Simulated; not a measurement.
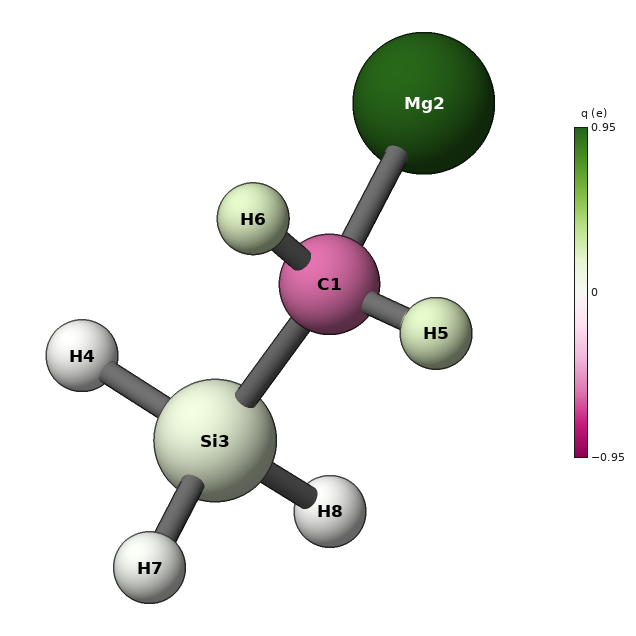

Atoms are coloured by their Mulliken charges. Charge +1, singlet. Computed geometry: PBE0-D4/def2-TZVP optimisation. No frequency run is at hand to confirm it as a minimum. Properties computed with RKS PBE0-D4/def2-TZVP.

Q: Which atom carries the highest charge (most positive or least negative)?

A: Mg2 (0.95 e).

Q: And the lowest?

A: C1 (−0.58 e).

Give the Mulliken charges atom by atom.

| atom | value (e) |
| --- | --- |
| C1 | −0.58 |
| Mg2 | 0.95 |
| Si3 | 0.15 |
| H4 | 0.01 |
| H5 | 0.22 |
| H6 | 0.22 |
| H7 | 0.03 |
| H8 | 0.01 |

Mulliken values depend strongly on the basis set and can even reverse the polarity of a bond.

Timing: the PBE0-D4/def2-TZVP run behind this (8 atoms in its input) took 2.4 min (wall time) on 2 threads of Intel Xeon at 2.7 GHz. The host was shared, and the program was a development build.
